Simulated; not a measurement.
# Li started in the widest void in perovskite SrZrO3, 41 atoms, charge 0

Wanted: geometry, frontier levels and spin of the defect cell, compared across PBEsol and HSE06.

Program: an electronic-structure code, PAW, plane waves. These are calculated values, not measurements.

## (1) The starting cell

41 atoms (8 Sr, 8 Zr, 24 O, 1 Li); a = 8.260 Å, b = 8.260 Å, c = 8.260 Å, α = 90.00°, β = 90.00°, γ = 90.00°. All atoms were shaken off their sites by about 0.02 Å along each axis. Defect site 1: (0.500, 0.750, 0.500). Starting moments add up to 1 μB.

Steps to follow: (2) PBEsol relaxation at the single k point (¼, ¼, ¼), on 8 threads of Intel Xeon 6975P-C; (3) HSE06 single point at the single k point (¼, ¼, ¼), on 8 threads of Intel Xeon 6975P-C.

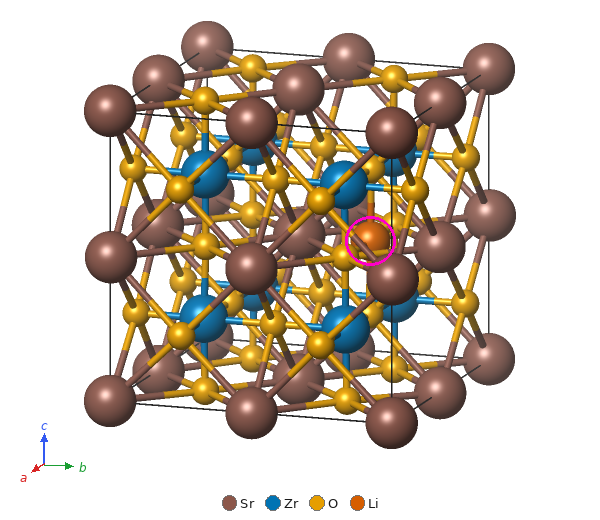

The starting cell, seen slightly off an axis (strontium brown, zirconium blue, oxygen amber, lithium orange). Rings mark the defect. Atoms on faces are repeated.

## (2) Relaxing the atoms with PBEsol

The input, in.yaml:

```yaml
crystal:
  lattice:
    - [8.260000, 0.000000, 0.000000]
    - [0.000000, 8.260000, 0.000000]
    - [0.000000, 0.000000, 8.260000]
  atoms:
    - { symbol: Sr, position: [0.000901, 0.000498, 0.002798] }
    - { symbol: Sr, position: [0.999858, 0.003451, 0.498268] }
    - { symbol: Sr, position: [0.998767, 0.502297, 0.998767] }
    - { symbol: Sr, position: [0.003729, 0.503362, 0.497075] }
    - { symbol: Sr, position: [0.504696, 0.001252, 0.996873] }
    - { symbol: Sr, position: [0.498568, 0.996874, 0.498519], spin: 0.143 }
    - { symbol: Sr, position: [0.499100, 0.496282, 0.003580] }
    - { symbol: Sr, position: [0.502510, 0.500031, 0.503302], spin: 0.143 }
    - { symbol: Zr, position: [0.249176, 0.252497, 0.249186] }
    - { symbol: Zr, position: [0.248852, 0.249614, 0.750413] }
    - { symbol: Zr, position: [0.252456, 0.753397, 0.248684] }
    - { symbol: Zr, position: [0.256789, 0.748264, 0.751908] }
    - { symbol: Zr, position: [0.752593, 0.247649, 0.251081] }
    - { symbol: Zr, position: [0.751907, 0.252577, 0.748637] }
    - { symbol: Zr, position: [0.748723, 0.749631, 0.251330] }
    - { symbol: Zr, position: [0.750773, 0.745904, 0.748920] }
    - { symbol: O, position: [0.249879, 0.247601, 0.002805] }
    - { symbol: O, position: [0.252092, 0.248576, 0.498669] }
    - { symbol: O, position: [0.250737, 0.749964, 0.004658] }
    - { symbol: O, position: [0.248382, 0.750479, 0.500013], spin: 0.143 }
    - { symbol: O, position: [0.744964, 0.249408, 0.000144] }
    - { symbol: O, position: [0.750862, 0.254022, 0.500804] }
    - { symbol: O, position: [0.750559, 0.755783, 0.005934] }
    - { symbol: O, position: [0.751452, 0.749087, 0.499687], spin: 0.143 }
    - { symbol: O, position: [0.002253, 0.253504, 0.246408] }
    - { symbol: O, position: [0.998629, 0.248125, 0.749463] }
    - { symbol: O, position: [0.002962, 0.748979, 0.252028] }
    - { symbol: O, position: [0.999712, 0.749213, 0.748439] }
    - { symbol: O, position: [0.494742, 0.251456, 0.250511] }
    - { symbol: O, position: [0.498569, 0.248012, 0.751712] }
    - { symbol: O, position: [0.499977, 0.748100, 0.247382], spin: 0.143 }
    - { symbol: O, position: [0.499777, 0.754609, 0.749812], spin: 0.143 }
    - { symbol: O, position: [0.248969, 0.001891, 0.249217] }
    - { symbol: O, position: [0.247363, 0.003818, 0.751698] }
    - { symbol: O, position: [0.253130, 0.496337, 0.248907] }
    - { symbol: O, position: [0.249939, 0.501361, 0.751971] }
    - { symbol: O, position: [0.744132, 0.005590, 0.250420] }
    - { symbol: O, position: [0.748055, 0.996364, 0.747823] }
    - { symbol: O, position: [0.751772, 0.495279, 0.250530] }
    - { symbol: O, position: [0.748834, 0.503029, 0.749083] }
    - { symbol: Li, position: [0.500110, 0.752572, 0.501200], spin: 0.143 }
  symmetry: { detect: false }
kpoints:
  mp_grid: { grid: [1, 1, 1], shift: [0.25, 0.25, 0.25] }
hamiltonian:
  xc: pbesol
magnetization:
  spin_polarized: true
scf:
  occupations: { method: fermi_dirac, width: 0.01 }
relax:
  f_tol: 0.03
  max_steps: 80
  escape_saddle: false
  adjacent_minimum: "off"
output:
  forces: true
  eigenvalues: true
  populations: true
```

Launch:

```console
$ dft run in.yaml --threads 8 --pin off --max-ram 17100MiB --runs-dir r --events-out ev --progress --plain
```

Standard output:

```text
Pseudopotentials: kind: paw
Functional definition: PBEsol
  exchange = pbesol_x
  correlation = pbesol_c
Crystal: 41 atoms, lattice volume = 563.560 Å³
Basis set: ecut = 420 eV, 11067 PW (Γ), exchange–correlation on 120×120×120 points (8 copies of the dense FFT grid, shifted against one another)
Bands: 204, of which v1, the nominal top of the filled ones, is band 162 counted from 1 (161 counted from 0)
Symmetry: 1 space group operations
k-points: 1
Non-local potential: Sr, projectors of the file, l = 0: 3, l = 1: 2, l = 2: 2
Non-local potential: Zr, projectors of the file, l = 0: 3, l = 1: 2, l = 2: 2, l = 3: 2
Non-local potential: O, projectors of the file, l = 0: 2, l = 1: 2, l = 2: 1
Non-local potential: Li, projectors of the file, l = 0: 3, l = 1: 2, l = 2: 1
PAW form: soft (Blöchl's): semilocal exchange-correlation on the pseudo side does not see the compensation charge
PAW frozen core: Sr, regenerated for the run's functional, and the local potential with it (the file was generated under x = pbe(κ = 0.804, μ = 0.2195149727645171), c = pbe(β = 0.06672455060314922))
PAW frozen core: Zr, regenerated for the run's functional, and the local potential with it (the file was generated under x = pbe(κ = 0.804, μ = 0.2195149727645171), c = pbe(β = 0.06672455060314922))
PAW frozen core: O, regenerated for the run's functional, and the local potential with it (the file was generated under x = pbe(κ = 0.804, μ = 0.2195149727645171), c = pbe(β = 0.06672455060314922))
PAW one-centre angular grid: Sr, 110 points (default); XC on 64 Gauss nodes
PAW one-centre angular grid: Zr, 590 points (default); XC on 64 Gauss nodes
PAW one-centre angular grid: O, 110 points (default); XC on 64 Gauss nodes
PAW one-centre angular grid: Li, 110 points (default); XC on 64 Gauss nodes
Initial density: superposition of atomic densities (chi_scale 0.1, normalization cell, long waves kept (reshape's long-wave potential 0.09 eV rms))
Starting moments: Σ|m| = 1.001 μB on 7 of 41 sites
Initial wavefunctions: pseudopotential atomic-orbital guess
Functional: x = pbesol(κ = 0.804, μ = 0.12345679012345678), c = pbesol(β = 0.046)
SCF iter   1: F=—  HF=-74695.436220 eV  |F-HF|=—  |Δ(HF+E_count)|=         —  Δρ=3.41e-2 (↑3.41e-2 ↓3.23e-2)  dr2=2.03e1  dr2_m=6.80e-2  M=0.627 μB ∫|m|=0.674 μB  β_m=0.30  ethr=3.10e-3  ⟨swp⟩=12.0  Hψ=2412  notcnv=0  defer=35
Mixer restart at iter 1: flushing history
[... from here the SCF cycle lines were not kept, up to the last twenty ...]
preconditioner: auto → Resta (q_TF=auto, 2.487 Å⁻¹)  ε∞=4.5  [insulator: Δε(μ)=0.029 eV  Ē_g=12.963 eV  σ=0.010 eV  W_gap=0.63  n_scr=146 (ndim 8)  ℏωp=24.3 eV  f_vac=0.000  D(μ)=30.36/eV (n_scr^D=256)  ε∞_Penn≈4.5]
spin=Collinear: Resta preconditioning applied to the charge; magnetization (m = ρ↑ − ρ↓) channel mixes plain (no charge-response kernel on spin).
SCF iter   2: F=—  HF=-74692.108762 eV  |F-HF|=—  |Δ(HF+E_count)|=    3.33e0  Δρ=1.83e-2 (↑1.83e-2 ↓1.79e-2)  dr2=6.45e0  dr2_m=4.90e-2  M=0.894 μB ∫|m|=0.929 μB  β_m=0.45  ethr=3.10e-3  ⟨swp⟩=3.0  Hψ=638  notcnv=0  defer=68
[... 7 lines of SCF cycles left out ...]
SCF iter   9: F=—  HF=-74697.033682 eV  |F-HF|=—  |Δ(HF+E_count)|=   7.68e-5  Δρ=5.22e-5 (↑5.22e-5 ↓5.00e-5)  dr2=5.17e-5  dr2_m=3.99e-7  M=1.000 μB ∫|m|=1.124 μB  β_m=0.71  ethr=6.45e-8  ⟨swp⟩=2.0  Hψ=649  notcnv=0  defer=70
SCF iter  10: F=-74697.033686 eV  HF=-74697.033686 eV  |F-HF|=2.07e-7  |Δ(HF+E_count)|=   4.16e-6  Δρ=1.49e-5 (↑1.49e-5 ↓1.26e-5)  dr2=3.08e-6  dr2_m=6.35e-8  M=1.000 μB ∫|m|=1.125 μB  ethr=6.97e-9  ⟨swp⟩=17.5  Hψ=2780  notcnv=0
SCF 1 converged in 10 iterations: F = -74697.033686 eV  dr2 = 3.08e-6
relax step   1: F+E_penalty+E_count = -74697.03368605 eV  Δ(F+E_penalty+E_count) = +0.000e0 eV  max|allowed force component| = 4.541e0 eV/Å  Δτ_max = 0.0000 Å  (10 SCF iters, dr2 threshold 2.25e-5 eV, accepted)
[... from here on, the SCF cycles and remarks between the steps are left out ...]
relax step   2: F+E_penalty+E_count = -74698.92156728 eV  Δ(F+E_penalty+E_count) = -1.888e0 eV  max|allowed force component| = 2.164e0 eV/Å  Δτ_max = 0.1949 Å  (7 SCF iters, dr2 threshold 1.00e-4 eV, accepted)
relax step   3: F+E_penalty+E_count = -74699.44873743 eV  Δ(F+E_penalty+E_count) = -5.272e-1 eV  max|allowed force component| = 6.990e-1 eV/Å  Δτ_max = 0.1977 Å  (7 SCF iters, dr2 threshold 1.00e-4 eV, accepted)
relax step   4: F+E_penalty+E_count = -74699.80100315 eV  Δ(F+E_penalty+E_count) = -3.523e-1 eV  max|allowed force component| = 3.752e-1 eV/Å  Δτ_max = 0.2000 Å  (7 SCF iters, dr2 threshold 5.10e-5 eV, accepted)
relax step   5: F+E_penalty+E_count = -74700.14192187 eV  Δ(F+E_penalty+E_count) = -3.409e-1 eV  max|allowed force component| = 8.011e-1 eV/Å  Δτ_max = 0.2000 Å  (8 SCF iters, dr2 threshold 1.47e-5 eV, accepted)
relax step   6: F+E_penalty+E_count = -74700.51445705 eV  Δ(F+E_penalty+E_count) = -3.725e-1 eV  max|allowed force component| = 6.846e-1 eV/Å  Δτ_max = 0.1956 Å  (6 SCF iters, dr2 threshold 1.00e-4 eV, accepted)
relax step   7: F+E_penalty+E_count = -74701.02708807 eV  Δ(F+E_penalty+E_count) = -5.126e-1 eV  max|allowed force component| = 2.648e-1 eV/Å  Δτ_max = 0.2000 Å  (6 SCF iters, dr2 threshold 1.00e-4 eV, accepted)
relax step   8: F+E_penalty+E_count = -74701.31373884 eV  Δ(F+E_penalty+E_count) = -2.867e-1 eV  max|allowed force component| = 2.061e-1 eV/Å  Δτ_max = 0.2000 Å  (8 SCF iters, dr2 threshold 1.05e-5 eV, accepted)
relax step   9: F+E_penalty+E_count = -74701.43608506 eV  Δ(F+E_penalty+E_count) = -1.223e-1 eV  max|allowed force component| = 2.462e-1 eV/Å  Δτ_max = 0.2000 Å  (9 SCF iters, dr2 threshold 6.36e-6 eV, accepted)
relax step  10: F+E_penalty+E_count = -74701.35590874 eV  Δ(F+E_penalty+E_count) = +8.018e-2 eV  max|allowed force component| = 8.064e-1 eV/Å  Δτ_max = 0.1432 Å  (7 SCF iters, dr2 threshold 3.67e-5 eV, rejected (line search))
relax step  11: F+E_penalty+E_count = -74701.46959736 eV  Δ(F+E_penalty+E_count) = -3.351e-2 eV  max|allowed force component| = 8.456e-2 eV/Å  Δτ_max = 0.0716 Å  (10 SCF iters, accepted)
relax step  12: F+E_penalty+E_count = -74701.48023935 eV  Δ(F+E_penalty+E_count) = -1.064e-2 eV  max|allowed force component| = 1.356e-1 eV/Å  Δτ_max = 0.0989 Å  (9 SCF iters, accepted)
relax step  13: F+E_penalty+E_count = -74701.48670554 eV  Δ(F+E_penalty+E_count) = -6.466e-3 eV  max|allowed force component| = 1.711e-1 eV/Å  Δτ_max = 0.1099 Å  (8 SCF iters, dr2 threshold 2.17e-6 eV, accepted)
relax step  14: F+E_penalty+E_count = -74701.49314094 eV  Δ(F+E_penalty+E_count) = -6.435e-3 eV  max|allowed force component| = 6.460e-2 eV/Å  Δτ_max = 0.0194 Å  (5 SCF iters, dr2 threshold 2.93e-5 eV, accepted)
relax step  15: F+E_penalty+E_count = -74701.50722587 eV  Δ(F+E_penalty+E_count) = -1.408e-2 eV  max|allowed force component| = 1.547e-1 eV/Å  Δτ_max = 0.1020 Å  (10 SCF iters, accepted)
relax step  16: F+E_penalty+E_count = -74701.54106350 eV  Δ(F+E_penalty+E_count) = -3.384e-2 eV  max|allowed force component| = 2.153e-1 eV/Å  Δτ_max = 0.1954 Å  (8 SCF iters, dr2 threshold 3.41e-6 eV, accepted)
relax step  17: F+E_penalty+E_count = -74701.56801506 eV  Δ(F+E_penalty+E_count) = -2.695e-2 eV  max|allowed force component| = 3.573e-1 eV/Å  Δτ_max = 0.1942 Å  (8 SCF iters, dr2 threshold 4.63e-5 eV, accepted)
relax step  18: F+E_penalty+E_count = -74701.68114537 eV  Δ(F+E_penalty+E_count) = -1.131e-1 eV  max|allowed force component| = 2.161e-1 eV/Å  Δτ_max = 0.2000 Å  (7 SCF iters, dr2 threshold 1.00e-4 eV, accepted)
relax step  19: F+E_penalty+E_count = -74701.69411529 eV  Δ(F+E_penalty+E_count) = -1.297e-2 eV  max|allowed force component| = 6.677e-2 eV/Å  Δτ_max = 0.0274 Å  (6 SCF iters, dr2 threshold 1.71e-5 eV, accepted)
relax step  20: F+E_penalty+E_count = -74701.69514009 eV  Δ(F+E_penalty+E_count) = -1.025e-3 eV  max|allowed force component| = 1.874e-2 eV/Å  Δτ_max = 0.0154 Å  (8 SCF iters, accepted)
SCF converged after 8 iterations
Magnetization: 0.9997 μB (161.9999 up, 161.0001 down)
Absolute magnetization: 1.1015 μB (∫|ρ↑−ρ↓|, with the PAW one-centre terms)
Spin contamination: 0.0010 ħ² per cell (⟨S²⟩ above its minimum at these occupations)
Per-site moments (μB) at R_I (Å): [(0.005700462822121859, 1.0484140436528673), (0.004091263153994441, 1.0601701194519784), (0.003071597168338053, 1.0425275920527255), (0.003279679433537508, 1.0535938727132232), (0.004401936222912476, 1.0461013338198726), (0.002272624936637673, 1.0159502709885222), (0.0024629927387801406, 1.0432383479690166), (0.0048922585344078695, 1.0046395672982147), (0.05227906 [...]
Free energy (F): -74701.695140 eV
Harris-Foulkes:  -74701.695140 eV  (|F-HF|=1.83e-9)
Internal energy: -74701.695098 eV  (E = F + TS)
E sigma→0 (E₀):  -74701.695119 eV
Entropy (-TS):   -0.000042 eV (-0.001 meV/atom)
Fermi energy:    12.825412 eV
--- Per-component energies (eV) ---
  E_band       = -1397.641197
  E_kinetic    = 8873.586785
  E_local      = -17820.276938  (includes V_loc(G=0)·N_el)
  E_nonlocal   = 3369.910872
  E_hartree    = 5562.745149
  E_xc         = -4444.665800
  E_vxc        = -5110.044966  (∫ρ·V_xc dr)
  E_paw        = -48019.207130  (= ΣΔE_a)
  E_vpaw       = -1836.365590  (= ΣTr[D̂ρ^β])
  E_aug_tail   = 0.058894  (compensation charges beyond the density's cutoff)
  E_ewald      = -22227.094382
  E_core_change = 3.247453  (= ΣΔE_core)
  E_smearing   = -0.000042  (= −TS)
  E_closure    = -0.000000  (closes the sum)
  Σ components = -74701.695140   (vs F -74701.695140, Δ=0.00e0)
--- Forces (eV/Å), atoms counted from 1 ---
  atom   1  Sr    -0.00412870    -0.00483704     0.00149367
  atom   2  Sr    -0.00146545     0.00173714    -0.00190120
[... 3 atoms left out ...]
  atom   6  Sr     0.00430468     0.00720885    -0.00536833
[... 1 atom left out ...]
  atom   8  Sr    -0.00139566    -0.00210412    -0.00166722
[... 1 atom left out ...]
  atom  10  Zr     0.00775675     0.01410834     0.00567065
  atom  11  Zr     0.01874115     0.00145518    -0.01158491
  atom  12  Zr     0.00853206    -0.01526949     0.00817777
  atom  13  Zr    -0.00458092     0.00310413    -0.01602311
  atom  14  Zr    -0.00968151     0.00791742     0.01151400
  atom  15  Zr    -0.01569254     0.00067519    -0.01566611
  atom  16  Zr    -0.00887146    -0.00806197     0.01619678
[... 3 atoms left out ...]
  atom  20  O     -0.00442793     0.00405874    -0.00497063
[... 3 atoms left out ...]
  atom  24  O      0.00878021     0.00576349    -0.00695920
[... 6 atoms left out ...]
  atom  31  O     -0.00390392    -0.00041909     0.00458897
  atom  32  O     -0.00823272     0.00146454    -0.00678872
[... 4 atoms left out ...]
  atom  37  O      0.00358944    -0.01314270     0.00585724
[... 3 atoms left out ...]
  atom  41  Li    -0.00549462    -0.00054956     0.01251005
  max |Σ_I F_I| component: 3.33e-5 eV/Å
--- Band table (eV) ---
  k-point 0 ↑: bands = [... 149 lower levels ..., "8.1248", "8.1556", "8.1649", "8.2194", "8.2539", "8.2834", "8.4231", "8.4726", "8.4997", "8.5194", "8.5632", "8.6051", "12.7410", "12.9215", "12.9658", "13.0134", "13.0784", "13.2254", "13.6989", "13.7765", "13.8488", "13.8964", "13.9400", "14.0173", ... 31 higher levels ...]
[... 1 line left out ...]
--- Relaxed structure (20 steps of the walk, 19 accepted, 0 SCFs on fresh bases) ---
  F+E_penalty+E_count = -74701.69514009 eV   max|allowed force component| = 1.874e-2 eV/Å
  atoms:
    - { symbol: Sr, position: [-0.01473312088010433, 0.012476370549759737, 0.004806279395938759] }
    - { symbol: Sr, position: [1.0185310231257823, -0.007409446610516335, 0.49647006318508646] }
[... 3 atoms left out ...]
    - { symbol: Sr, position: [0.5238216607666223, 1.0061677568757241, 0.4916582254344413] }
[... 1 atom left out ...]
    - { symbol: Sr, position: [0.521178473783485, 0.43366317826262996, 0.47919839057326874] }
[... 3 atoms left out ...]
    - { symbol: Zr, position: [0.2320922256885398, 0.76150261058494, 0.7619639396459011] }
[... 2 atoms left out ...]
    - { symbol: Zr, position: [0.745446072735707, 0.7478602012548189, 0.25446835685365315] }
[... 4 atoms left out ...]
    - { symbol: O, position: [0.28205616405471284, 0.8053786377618782, 0.5045868336549036] }
[... 3 atoms left out ...]
    - { symbol: O, position: [0.6732549010654917, 0.7172617171723729, 0.502724312491257] }
[... 6 atoms left out ...]
    - { symbol: O, position: [0.4975044719427646, 0.7886710519087704, 0.20500744582032765] }
    - { symbol: O, position: [0.4953195404416988, 0.7906928703127908, 0.7885516221821511] }
[... 8 atoms left out ...]
    - { symbol: Li, position: [0.4649323349070595, 0.7032727890850201, 0.5844866259779565] }
--- Löwdin populations: 41 sites ---
  site symbol       q [e]    m [muB]
     0     Sr      8.2583     0.0005
     1     Sr      8.2634     0.0003
[... 3 atoms left out ...]
     5     Sr      8.2416     0.0007
[... 1 atom left out ...]
     7     Sr      8.2331     0.0008
[... 3 atoms left out ...]
    11     Zr     10.8465     0.1026
[... 2 atoms left out ...]
    14     Zr     10.8042     0.1251
[... 4 atoms left out ...]
    19      O      6.9305    -0.0012
[... 3 atoms left out ...]
    23      O      6.9259     0.0007
[... 6 atoms left out ...]
    30      O      6.8652     0.0004
    31      O      6.9375    -0.0007
[... 8 atoms left out ...]
    40     Li      2.3177     0.0008
  spilling = 0.009288 (of n_electrons = 323.000000)
```

Run time: 79 s. Hardware: 8 threads of Intel Xeon 6975P-C, shared host; peak memory 1.7 GiB.

Step by step:

| accepted step | energy change (eV) | largest force component (eV/Å) | SCF cycles |
| --- | --- | --- | --- |
| 1 | 0.000 | 4.541 | 10 |
| 2 | -1.888 | 2.164 | 7 |
| 3 | -2.415 | 0.699 | 7 |
| 4 | -2.767 | 0.375 | 7 |
| 5 | -3.108 | 0.801 | 8 |
| 6 | -3.481 | 0.685 | 6 |
| 7 | -3.993 | 0.265 | 6 |
| 8 | -4.280 | 0.206 | 8 |
| 9 | -4.402 | 0.246 | 9 |
| 10 | -4.436 | 0.085 | 10 |
| 11 | -4.447 | 0.136 | 9 |
| 12 | -4.453 | 0.171 | 8 |
| 13 | -4.459 | 0.065 | 5 |
| 14 | -4.474 | 0.155 | 10 |
| 15 | -4.507 | 0.215 | 8 |
| 16 | -4.534 | 0.357 | 8 |
| 17 | -4.647 | 0.216 | 7 |
| 18 | -4.660 | 0.067 | 6 |
| 19 | -4.661 | 0.019 | 8 |

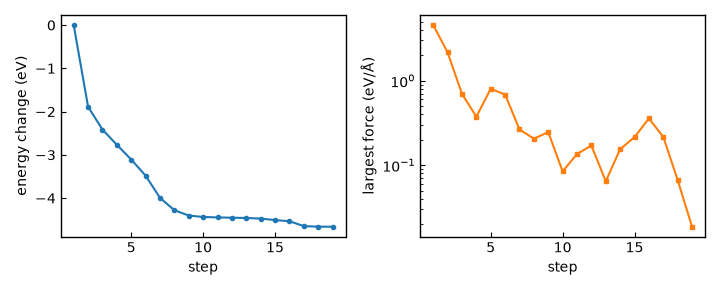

Energy and largest force component along the relaxation.

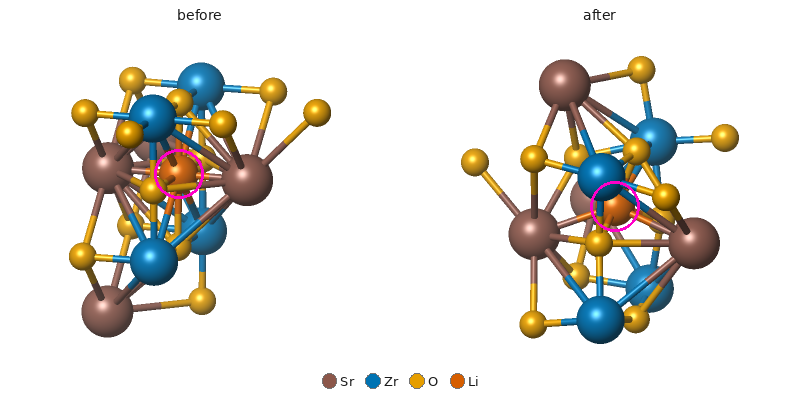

Close-up of the defect before (left) and after (right) the relaxation. The placed atom is ringed.

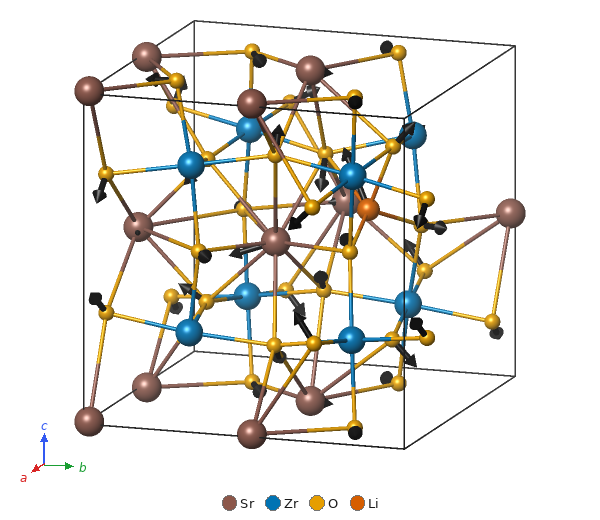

The relaxed cell; black arrows show the larger shifts of the atoms, drawn 2.0 times longer.

The shell about the placed atom Li41 (Å):

| atom | before (Å) | after (Å) | own shift (Å) |
| --- | --- | --- | --- |
| O32 | 2.054 | 1.851 | 0.439 |
| O20 | 2.079 | 1.852 | 0.533 |
| O24 | 2.076 | 1.852 | 0.698 |
| O36 | 3.587 | 2.281 | 0.603 |
| Sr8 | 2.086 | 2.435 | 0.603 |
| Zr12 | 2.886 | 2.466 | 0.246 |
| Sr6 | 2.018 | 2.662 | 0.229 |
| Zr16 | 2.911 | 2.750 | 0.061 |

At the single k point (¼, ¼, ¼) the filled levels end at 12.741 eV and the empty ones begin at 12.914 eV, a spacing of 0.17 eV.

Where the spin sits (Löwdin, μB): Zr13 +0.17, Zr9 +0.14, Zr15 +0.13, Zr11 +0.12, Zr14 +0.11, Zr12 +0.10.

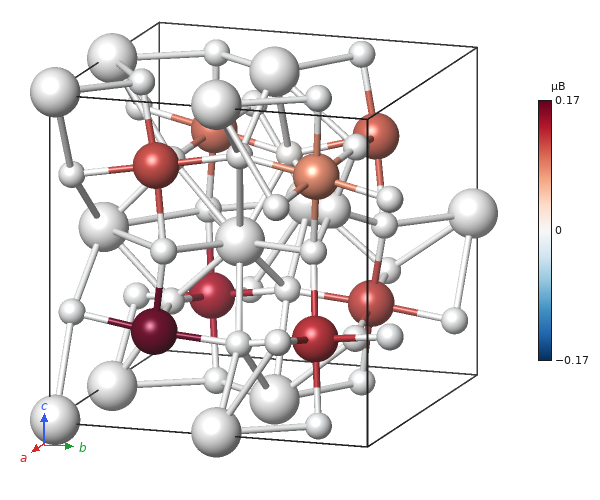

The cell with each atom coloured by its Löwdin moment.

[end of part 1 of 2]
